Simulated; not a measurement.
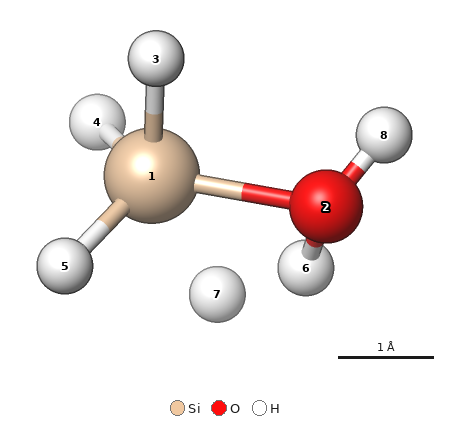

Fig. 1: The input geometry (ball-and-stick view, seen at a tilt; atoms are numbered from 1 in the order of the input).

## Run report: SiH6O, molecular dynamics (part 1 of 3)

The run: molecular dynamics of SiH6O. Method and program: RKS PBE-D4/def2-TZVP.

It belongs to a series of runs on one base structure; here: dynamics from the highest image of the converged band. Figures and captions count atoms from 1; the log counts them from 0 in places.

**The input**
```yaml
crystal:
  periodic: [false, false, false]
  atoms:
    - { symbol: Si, position_ang: [-0.414363, 0.379771, -0.351833] }
    - { symbol: O, position_ang: [1.008579, -0.841056, 0.114141] }
    - { symbol: H, position_ang: [-0.722417, -0.533371, -1.519595] }
    - { symbol: H, position_ang: [-1.777756, 0.562918, 0.246562] }
    - { symbol: H, position_ang: [0.136358, 1.626779, -0.951574] }
    - { symbol: H, position_ang: [0.820271, -0.177452, 1.027426] }
    - { symbol: H, position_ang: [0.204006, 0.761442, 1.237053] }
    - { symbol: H, position_ang: [0.74542, -1.778932, 0.19772] }
basis:
  gaussian: { orbitals: def2-TZVP }
hamiltonian:
  xc: pbe
  dispersion: d4
md:
  timestep: 0.5
  n_steps: 200
  ensemble: nve
  temperature: 100.0
  initial_velocities: maxwell_boltzmann
  seed: 4683
```

Hardware: 2 threads of Intel Xeon (Granite Rapids), 16 GiB of memory available, shared host.

Launch command:
```bash
dft run input.yaml --threads 2 --pin off --max-ram 3072MiB --backend cpu --events-out ev --progress --plain --runs-dir out
```

**The program's output**
```
Engine: dft, x86_64-unknown-linux-gnu
Functional definition: PBE
  parameter kappa = 0.804
  parameter beta = 0.06672455060314922
  exchange = pbe_x(kappa = kappa, mu = beta*pi^2/3)
  correlation = pbe_c(beta = beta)
667 factors; their error is unknown
mean field evaluation 1: about -10010.1884 eV, gradient 5.3e1 eV
mean field evaluation 2: about -9988.8570 eV, gradient 1.2e2 eV
mean field evaluation 4: about -10015.0181 eV, gradient 4.4e0 eV
mean field evaluation 8: about -10015.0854 eV, gradient 4.9e-2 eV
mean field evaluation 16: about -10015.0736 eV, gradient 1.1e-5 eV
mean field -10015.07361980 eV, -368.0471670670 hartree, gradient 1.1e-5 eV, S^2 0.000000; 0 other end points of the search recorded, 0 dependent functions left out
the calculation of the forces begins
reference -10015.07365625 eV, -368.0471684063 hartree; 14, 14 occupied and 90, 90 virtual orbitals, 667 factors
md step     0: t =     0.00 fs  T =   100.0 K  F+E_penalty+E_count = -10015.17018605 eV  E_kin = 0.077556 eV  conserved = -10015.09263005 eV  (25 SCF iters)
these checks for a lower state are left out or cut short: starts, cluster_reference, orbital_swaps, neighbouring_geometries, increment
667 factors; their error is unknown
mean field -10015.07093298 eV, -368.0470683280 hartree, gradient 2.1e-5 eV, S^2 0.000000; 0 other end points of the search recorded, 0 dependent functions left out
the calculation of the forces begins
reference -10015.07096939 eV, -368.0470696661 hartree; 14, 14 occupied and 90, 90 virtual orbitals, 667 factors
md step     1: t =     0.50 fs  T =    96.6 K  F+E_penalty+E_count = -10015.16747501 eV  E_kin = 0.074896 eV  conserved = -10015.09257918 eV  (28 SCF iters)
[... from here on the SCF iterations and repeated set-up lines of each step are left out, up to the last step ...]
md step     2: t =     1.00 fs  T =    87.5 K  F+E_penalty+E_count = -10015.16027413 eV  E_kin = 0.067886 eV  conserved = -10015.09238813 eV  (29 SCF iters)
md step     3: t =     1.50 fs  T =    76.7 K  F+E_penalty+E_count = -10015.15162554 eV  E_kin = 0.059483 eV  conserved = -10015.09214260 eV  (29 SCF iters)
md step     4: t =     2.00 fs  T =    68.8 K  F+E_penalty+E_count = -10015.14534311 eV  E_kin = 0.053365 eV  conserved = -10015.09197831 eV  (28 SCF iters)
md step     5: t =     2.50 fs  T =    67.0 K  F+E_penalty+E_count = -10015.14395733 eV  E_kin = 0.051966 eV  conserved = -10015.09199132 eV  (29 SCF iters)
md step     6: t =     3.00 fs  T =    71.1 K  F+E_penalty+E_count = -10015.14728429 eV  E_kin = 0.055120 eV  conserved = -10015.09216386 eV  (28 SCF iters)
md step     7: t =     3.50 fs  T =    77.8 K  F+E_penalty+E_count = -10015.15268586 eV  E_kin = 0.060306 eV  conserved = -10015.09238036 eV  (28 SCF iters)
md step     8: t =     4.00 fs  T =    82.9 K  F+E_penalty+E_count = -10015.15679319 eV  E_kin = 0.064277 eV  conserved = -10015.09251641 eV  (28 SCF iters)
md step     9: t =     4.50 fs  T =    83.7 K  F+E_penalty+E_count = -10015.15740643 eV  E_kin = 0.064892 eV  conserved = -10015.09251486 eV  (29 SCF iters)
md step    10: t =     5.00 fs  T =    80.0 K  F+E_penalty+E_count = -10015.15442527 eV  E_kin = 0.062028 eV  conserved = -10015.09239742 eV  (28 SCF iters)
md step    11: t =     5.50 fs  T =    73.9 K  F+E_penalty+E_count = -10015.14958126 eV  E_kin = 0.057352 eV  conserved = -10015.09222927 eV  (29 SCF iters)
md step    12: t =     6.00 fs  T =    68.8 K  F+E_penalty+E_count = -10015.14546010 eV  E_kin = 0.053381 eV  conserved = -10015.09207923 eV  (28 SCF iters)
md step    13: t =     6.50 fs  T =    67.6 K  F+E_penalty+E_count = -10015.14442144 eV  E_kin = 0.052425 eV  conserved = -10015.09199651 eV  (28 SCF iters)
md step    14: t =     7.00 fs  T =    71.9 K  F+E_penalty+E_count = -10015.14779757 eV  E_kin = 0.055793 eV  conserved = -10015.09200434 eV  (29 SCF iters)
md step    15: t =     7.50 fs  T =    81.8 K  F+E_penalty+E_count = -10015.15550441 eV  E_kin = 0.063404 eV  conserved = -10015.09210015 eV  (28 SCF iters)
md step    16: t =     8.00 fs  T =    95.2 K  F+E_penalty+E_count = -10015.16608003 eV  E_kin = 0.073824 eV  conserved = -10015.09225620 eV  (29 SCF iters)
md step    17: t =     8.50 fs  T =   109.2 K  F+E_penalty+E_count = -10015.17714266 eV  E_kin = 0.084723 eV  conserved = -10015.09242013 eV  (28 SCF iters)
md step    18: t =     9.00 fs  T =   120.8 K  F+E_penalty+E_count = -10015.18624004 eV  E_kin = 0.093718 eV  conserved = -10015.09252197 eV  (28 SCF iters)
md step    19: t =     9.50 fs  T =   128.2 K  F+E_penalty+E_count = -10015.19194748 eV  E_kin = 0.099450 eV  conserved = -10015.09249738 eV  (29 SCF iters)
md step    20: t =    10.00 fs  T =   132.2 K  F+E_penalty+E_count = -10015.19483010 eV  E_kin = 0.102502 eV  conserved = -10015.09232775 eV  (28 SCF iters)
md step    21: t =    10.50 fs  T =   136.1 K  F+E_penalty+E_count = -10015.19765965 eV  E_kin = 0.105584 eV  conserved = -10015.09207573 eV  (29 SCF iters)
md step    22: t =    11.00 fs  T =   145.1 K  F+E_penalty+E_count = -10015.20439801 eV  E_kin = 0.112525 eV  conserved = -10015.09187293 eV  (29 SCF iters)
md step    23: t =    11.50 fs  T =   162.9 K  F+E_penalty+E_count = -10015.21818603 eV  E_kin = 0.126344 eV  conserved = -10015.09184215 eV  (28 SCF iters)
md step    24: t =    12.00 fs  T =   190.2 K  F+E_penalty+E_count = -10015.23951033 eV  E_kin = 0.147505 eV  conserved = -10015.09200575 eV  (29 SCF iters)
md step    25: t =    12.50 fs  T =   223.8 K  F+E_penalty+E_count = -10015.26587512 eV  E_kin = 0.173607 eV  conserved = -10015.09226766 eV  (29 SCF iters)
md step    26: t =    13.00 fs  T =   258.8 K  F+E_penalty+E_count = -10015.29323487 eV  E_kin = 0.200747 eV  conserved = -10015.09248799 eV  (28 SCF iters)
md step    27: t =    13.50 fs  T =   290.8 K  F+E_penalty+E_count = -10015.31811623 eV  E_kin = 0.225541 eV  conserved = -10015.09257497 eV  (29 SCF iters)
md step    28: t =    14.00 fs  T =   317.9 K  F+E_penalty+E_count = -10015.33906586 eV  E_kin = 0.246545 eV  conserved = -10015.09252120 eV  (29 SCF iters)
md step    29: t =    14.50 fs  T =   341.0 K  F+E_penalty+E_count = -10015.35683664 eV  E_kin = 0.264456 eV  conserved = -10015.09238019 eV  (29 SCF iters, 3 dispersion substeps)
md step    30: t =    15.00 fs  T =   362.8 K  F+E_penalty+E_count = -10015.37360610 eV  E_kin = 0.281381 eV  conserved = -10015.09222471 eV  (29 SCF iters, 3 dispersion substeps)
md step    31: t =    15.50 fs  T =   386.5 K  F+E_penalty+E_count = -10015.39184984 eV  E_kin = 0.299733 eV  conserved = -10015.09211642 eV  (29 SCF iters, 3 dispersion substeps)
md step    32: t =    16.00 fs  T =   414.2 K  F+E_penalty+E_count = -10015.41334897 eV  E_kin = 0.321255 eV  conserved = -10015.09209366 eV  (28 SCF iters, 3 dispersion substeps)
md step    33: t =    16.50 fs  T =   446.6 K  F+E_penalty+E_count = -10015.43855856 eV  E_kin = 0.346390 eV  conserved = -10015.09216847 eV  (29 SCF iters, 3 dispersion substeps)
md step    34: t =    17.00 fs  T =   482.3 K  F+E_penalty+E_count = -10015.46640912 eV  E_kin = 0.374084 eV  conserved = -10015.09232491 eV  (29 SCF iters, 3 dispersion substeps)
md step    35: t =    17.50 fs  T =   518.4 K  F+E_penalty+E_count = -10015.49457159 eV  E_kin = 0.402054 eV  conserved = -10015.09251747 eV  (28 SCF iters, 3 dispersion substeps)
md step    36: t =    18.00 fs  T =   551.2 K  F+E_penalty+E_count = -10015.52019922 eV  E_kin = 0.427525 eV  conserved = -10015.09267402 eV  (28 SCF iters, 3 dispersion substeps)
md step    37: t =    18.50 fs  T =   578.1 K  F+E_penalty+E_count = -10015.54106609 eV  E_kin = 0.448351 eV  conserved = -10015.09271472 eV  (45 SCF iters, 3 dispersion substeps)
md step    38: t =    19.00 fs  T =   598.5 K  F+E_penalty+E_count = -10015.55678218 eV  E_kin = 0.464191 eV  conserved = -10015.09259126 eV  (28 SCF iters, 3 dispersion substeps)
md step    39: t =    19.50 fs  T =   615.2 K  F+E_penalty+E_count = -10015.56947022 eV  E_kin = 0.477137 eV  conserved = -10015.09233367 eV  (28 SCF iters, 3 dispersion substeps)
md step    40: t =    20.00 fs  T =   633.3 K  F+E_penalty+E_count = -10015.58323161 eV  E_kin = 0.491169 eV  conserved = -10015.09206257 eV  (28 SCF iters, 3 dispersion substeps)
md step    41: t =    20.50 fs  T =   658.0 K  F+E_penalty+E_count = -10015.60227992 eV  E_kin = 0.510350 eV  conserved = -10015.09193039 eV  (28 SCF iters, 3 dispersion substeps)
md step    42: t =    21.00 fs  T =   691.9 K  F+E_penalty+E_count = -10015.62865432 eV  E_kin = 0.536637 eV  conserved = -10015.09201739 eV  (28 SCF iters, 3 dispersion substeps)
md step    43: t =    21.50 fs  T =   733.4 K  F+E_penalty+E_count = -10015.66103398 eV  E_kin = 0.568761 eV  conserved = -10015.09227265 eV  (29 SCF iters, 3 dispersion substeps)
md step    44: t =    22.00 fs  T =   777.4 K  F+E_penalty+E_count = -10015.69550084 eV  E_kin = 0.602944 eV  conserved = -10015.09255728 eV  (28 SCF iters, 3 dispersion substeps)
md step    45: t =    22.50 fs  T =   818.6 K  F+E_penalty+E_count = -10015.72763204 eV  E_kin = 0.634889 eV  conserved = -10015.09274271 eV  (29 SCF iters, 3 dispersion substeps)
md step    46: t =    23.00 fs  T =   853.2 K  F+E_penalty+E_count = -10015.75448530 eV  E_kin = 0.661709 eV  conserved = -10015.09277614 eV  (29 SCF iters, 3 dispersion substeps)
md step    47: t =    23.50 fs  T =   880.4 K  F+E_penalty+E_count = -10015.77547048 eV  E_kin = 0.682790 eV  conserved = -10015.09268087 eV  (29 SCF iters, 3 dispersion substeps)
md step    48: t =    24.00 fs  T =   902.0 K  F+E_penalty+E_count = -10015.79204284 eV  E_kin = 0.699522 eV  conserved = -10015.09252041 eV  (28 SCF iters, 3 dispersion substeps)
md step    49: t =    24.50 fs  T =   921.1 K  F+E_penalty+E_count = -10015.80672682 eV  E_kin = 0.714363 eV  conserved = -10015.09236381 eV  (28 SCF iters, 3 dispersion substeps)
md step    50: t =    25.00 fs  T =   940.9 K  F+E_penalty+E_count = -10015.82201472 eV  E_kin = 0.729750 eV  conserved = -10015.09226493 eV  (28 SCF iters, 3 dispersion substeps)
md step    51: t =    25.50 fs  T =   963.5 K  F+E_penalty+E_count = -10015.83948464 eV  E_kin = 0.747230 eV  conserved = -10015.09225450 eV  (28 SCF iters, 3 dispersion substeps)
md step    52: t =    26.00 fs  T =   988.9 K  F+E_penalty+E_count = -10015.85929987 eV  E_kin = 0.766965 eV  conserved = -10015.09233494 eV  (28 SCF iters, 3 dispersion substeps)
md step    53: t =    26.50 fs  T =  1015.7 K  F+E_penalty+E_count = -10015.88017776 eV  E_kin = 0.787701 eV  conserved = -10015.09247657 eV  (28 SCF iters, 3 dispersion substeps)
md step    54: t =    27.00 fs  T =  1040.9 K  F+E_penalty+E_count = -10015.89988276 eV  E_kin = 0.807265 eV  conserved = -10015.09261782 eV  (28 SCF iters, 3 dispersion substeps)
md step    55: t =    27.50 fs  T =  1061.9 K  F+E_penalty+E_count = -10015.91621521 eV  E_kin = 0.823536 eV  conserved = -10015.09267875 eV  (27 SCF iters, 3 dispersion substeps)
md step    56: t =    28.00 fs  T =  1077.5 K  F+E_penalty+E_count = -10015.92825187 eV  E_kin = 0.835656 eV  conserved = -10015.09259621 eV  (28 SCF iters, 3 dispersion substeps)
md step    57: t =    28.50 fs  T =  1089.4 K  F+E_penalty+E_count = -10015.93727744 eV  E_kin = 0.844904 eV  conserved = -10015.09237339 eV  (27 SCF iters, 3 dispersion substeps)
md step    58: t =    29.00 fs  T =  1101.9 K  F+E_penalty+E_count = -10015.94668188 eV  E_kin = 0.854577 eV  conserved = -10015.09210530 eV  (28 SCF iters, 3 dispersion substeps)
md step    59: t =    29.50 fs  T =  1119.9 K  F+E_penalty+E_count = -10015.96049181 eV  E_kin = 0.868553 eV  conserved = -10015.09193857 eV  (28 SCF iters, 3 dispersion substeps)
md step    60: t =    30.00 fs  T =  1146.5 K  F+E_penalty+E_count = -10015.98117999 eV  E_kin = 0.889207 eV  conserved = -10015.09197299 eV  (28 SCF iters, 3 dispersion substeps)
md step    61: t =    30.50 fs  T =  1181.1 K  F+E_penalty+E_count = -10016.00819585 eV  E_kin = 0.916008 eV  conserved = -10015.09218748 eV  (27 SCF iters, 3 dispersion substeps)
md step    62: t =    31.00 fs  T =  1219.5 K  F+E_penalty+E_count = -10016.03828292 eV  E_kin = 0.945822 eV  conserved = -10015.09246139 eV  (28 SCF iters, 3 dispersion substeps)
md step    63: t =    31.50 fs  T =  1256.7 K  F+E_penalty+E_count = -10016.06728193 eV  E_kin = 0.974617 eV  conserved = -10015.09266447 eV  (28 SCF iters, 3 dispersion substeps)
md step    64: t =    32.00 fs  T =  1288.6 K  F+E_penalty+E_count = -10016.09211923 eV  E_kin = 0.999390 eV  conserved = -10015.09272891 eV  (28 SCF iters, 3 dispersion substeps)
md step    65: t =    32.50 fs  T =  1314.2 K  F+E_penalty+E_count = -10016.11188696 eV  E_kin = 1.019226 eV  conserved = -10015.09266108 eV  (28 SCF iters, 3 dispersion substeps)
md step    66: t =    33.00 fs  T =  1334.9 K  F+E_penalty+E_count = -10016.12778443 eV  E_kin = 1.035271 eV  conserved = -10015.09251321 eV  (28 SCF iters, 3 dispersion substeps)
md step    67: t =    33.50 fs  T =  1353.8 K  F+E_penalty+E_count = -10016.14231028 eV  E_kin = 1.049959 eV  conserved = -10015.09235093 eV  (28 SCF iters, 3 dispersion substeps)
md step    68: t =    34.00 fs  T =  1374.5 K  F+E_penalty+E_count = -10016.15820804 eV  E_kin = 1.065976 eV  conserved = -10015.09223195 eV  (28 SCF iters, 3 dispersion substeps)
md step    69: t =    34.50 fs  T =  1399.4 K  F+E_penalty+E_count = -10016.17751983 eV  E_kin = 1.085325 eV  conserved = -10015.09219523 eV  (28 SCF iters, 3 dispersion substeps)
md step    70: t =    35.00 fs  T =  1429.5 K  F+E_penalty+E_count = -10016.20094676 eV  E_kin = 1.108693 eV  conserved = -10015.09225406 eV  (25 SCF iters, 3 dispersion substeps)
md step    71: t =    35.50 fs  T =  1463.8 K  F+E_penalty+E_count = -10016.22763946 eV  E_kin = 1.135249 eV  conserved = -10015.09239018 eV  (29 SCF iters, 3 dispersion substeps)
md step    72: t =    36.00 fs  T =  1499.5 K  F+E_penalty+E_count = -10016.25550716 eV  E_kin = 1.162955 eV  conserved = -10015.09255175 eV  (28 SCF iters, 3 dispersion substeps)
md step    73: t =    36.50 fs  T =  1533.6 K  F+E_penalty+E_count = -10016.28205201 eV  E_kin = 1.189387 eV  conserved = -10015.09266496 eV  (28 SCF iters, 3 dispersion substeps)
md step    74: t =    37.00 fs  T =  1563.8 K  F+E_penalty+E_count = -10016.30551938 eV  E_kin = 1.212853 eV  conserved = -10015.09266632 eV  (28 SCF iters, 3 dispersion substeps)
md step    75: t =    37.50 fs  T =  1590.2 K  F+E_penalty+E_count = -10016.32584489 eV  E_kin = 1.233296 eV  conserved = -10015.09254904 eV  (28 SCF iters, 3 dispersion substeps)
md step    76: t =    38.00 fs  T =  1614.7 K  F+E_penalty+E_count = -10016.34471562 eV  E_kin = 1.252328 eV  conserved = -10015.09238761 eV  (28 SCF iters, 3 dispersion substeps)
md step    77: t =    38.50 fs  T =  1640.3 K  F+E_penalty+E_count = -10016.36442663 eV  E_kin = 1.272126 eV  conserved = -10015.09230113 eV  (28 SCF iters, 3 dispersion substeps)
md step    78: t =    39.00 fs  T =  1668.1 K  F+E_penalty+E_count = -10016.38610949 eV  E_kin = 1.293742 eV  conserved = -10015.09236780 eV  (28 SCF iters, 3 dispersion substeps)
md step    79: t =    39.50 fs  T =  1696.9 K  F+E_penalty+E_count = -10016.40858894 eV  E_kin = 1.316025 eV  conserved = -10015.09256363 eV  (28 SCF iters, 3 dispersion substeps)
md step    80: t =    40.00 fs  T =  1722.6 K  F+E_penalty+E_count = -10016.42874661 eV  E_kin = 1.335961 eV  conserved = -10015.09278521 eV  (28 SCF iters, 3 dispersion substeps)
md step    81: t =    40.50 fs  T =  1740.9 K  F+E_penalty+E_count = -10016.44307721 eV  E_kin = 1.350152 eV  conserved = -10015.09292531 eV  (28 SCF iters, 3 dispersion substeps)
md step    82: t =    41.00 fs  T =  1748.9 K  F+E_penalty+E_count = -10016.44933693 eV  E_kin = 1.356407 eV  conserved = -10015.09293008 eV  (28 SCF iters, 3 dispersion substeps)
md step    83: t =    41.50 fs  T =  1746.6 K  F+E_penalty+E_count = -10016.44740813 eV  E_kin = 1.354600 eV  conserved = -10015.09280768 eV  (29 SCF iters, 3 dispersion substeps)
md step    84: t =    42.00 fs  T =  1736.3 K  F+E_penalty+E_count = -10016.43920169 eV  E_kin = 1.346594 eV  conserved = -10015.09260749 eV  (28 SCF iters, 3 dispersion substeps)
md step    85: t =    42.50 fs  T =  1722.0 K  F+E_penalty+E_count = -10016.42788789 eV  E_kin = 1.335493 eV  conserved = -10015.09239502 eV  (28 SCF iters, 3 dispersion substeps)
md step    86: t =    43.00 fs  T =  1707.9 K  F+E_penalty+E_count = -10016.41684865 eV  E_kin = 1.324617 eV  conserved = -10015.09223188 eV  (27 SCF iters, 3 dispersion substeps)
md step    87: t =    43.50 fs  T =  1697.5 K  F+E_penalty+E_count = -10016.40868006 eV  E_kin = 1.316518 eV  conserved = -10015.09216175 eV  (27 SCF iters, 3 dispersion substeps)
md step    88: t =    44.00 fs  T =  1692.1 K  F+E_penalty+E_count = -10016.40448779 eV  E_kin = 1.312288 eV  conserved = -10015.09219958 eV  (25 SCF iters, 3 dispersion substeps)
md step    89: t =    44.50 fs  T =  1690.8 K  F+E_penalty+E_count = -10016.40365292 eV  E_kin = 1.311328 eV  conserved = -10015.09232487 eV  (28 SCF iters, 3 dispersion substeps)
md step    90: t =    45.00 fs  T =  1691.3 K  F+E_penalty+E_count = -10016.40417114 eV  E_kin = 1.311689 eV  conserved = -10015.09248205 eV  (27 SCF iters, 3 dispersion substeps)
md step    91: t =    45.50 fs  T =  1690.3 K  F+E_penalty+E_count = -10016.40354029 eV  E_kin = 1.310945 eV  conserved = -10015.09259481 eV  (28 SCF iters, 3 dispersion substeps)
md step    92: t =    46.00 fs  T =  1685.7 K  F+E_penalty+E_count = -10016.39994846 eV  E_kin = 1.307350 eV  conserved = -10015.09259892 eV  (28 SCF iters, 3 dispersion substeps)
md step    93: t =    46.50 fs  T =  1677.2 K  F+E_penalty+E_count = -10016.39324613 eV  E_kin = 1.300762 eV  conserved = -10015.09248366 eV  (28 SCF iters, 3 dispersion substeps)
md step    94: t =    47.00 fs  T =  1666.9 K  F+E_penalty+E_count = -10016.38508799 eV  E_kin = 1.292777 eV  conserved = -10015.09231144 eV  (28 SCF iters, 3 dispersion substeps)
md step    95: t =    47.50 fs  T =  1657.9 K  F+E_penalty+E_count = -10016.37798533 eV  E_kin = 1.285800 eV  conserved = -10015.09218569 eV  (28 SCF iters, 3 dispersion substeps)
md step    96: t =    48.00 fs  T =  1652.5 K  F+E_penalty+E_count = -10016.37376800 eV  E_kin = 1.281588 eV  conserved = -10015.09217974 eV  (28 SCF iters, 3 dispersion substeps)
md step    97: t =    48.50 fs  T =  1650.7 K  F+E_penalty+E_count = -10016.37249633 eV  E_kin = 1.280210 eV  conserved = -10015.09228668 eV  (28 SCF iters, 3 dispersion substeps)
md step    98: t =    49.00 fs  T =  1650.6 K  F+E_penalty+E_count = -10016.37255144 eV  E_kin = 1.280118 eV  conserved = -10015.09243369 eV  (28 SCF iters, 3 dispersion substeps)
md step    99: t =    49.50 fs  T =  1649.4 K  F+E_penalty+E_count = -10016.37171503 eV  E_kin = 1.279178 eV  conserved = -10015.09253694 eV  (27 SCF iters, 3 dispersion substeps)
md step   100: t =    50.00 fs  T =  1645.1 K  F+E_penalty+E_count = -10016.36844516 eV  E_kin = 1.275900 eV  conserved = -10015.09254555 eV  (28 SCF iters, 3 dispersion substeps)
md step   101: t =    50.50 fs  T =  1637.8 K  F+E_penalty+E_count = -10016.36267283 eV  E_kin = 1.270218 eV  conserved = -10015.09245483 eV  (28 SCF iters, 3 dispersion substeps)
md step   102: t =    51.00 fs  T =  1629.3 K  F+E_penalty+E_count = -10016.35588734 eV  E_kin = 1.263589 eV  conserved = -10015.09229843 eV  (28 SCF iters, 3 dispersion substeps)
md step   103: t =    51.50 fs  T =  1622.7 K  F+E_penalty+E_count = -10016.35060843 eV  E_kin = 1.258476 eV  conserved = -10015.09213283 eV  (28 SCF iters, 3 dispersion substeps)
md step   104: t =    52.00 fs  T =  1621.4 K  F+E_penalty+E_count = -10016.34949064 eV  E_kin = 1.257472 eV  conserved = -10015.09201842 eV  (28 SCF iters, 3 dispersion substeps)
```

Cost: the PBE-D4/def2-TZVP dynamics run behind this (8 atoms in its input) took 3.3 min of wall time on 2 threads of Intel Xeon 6975P-C (Granite Rapids). The machine was shared, so the time is rough. The program was a development build.
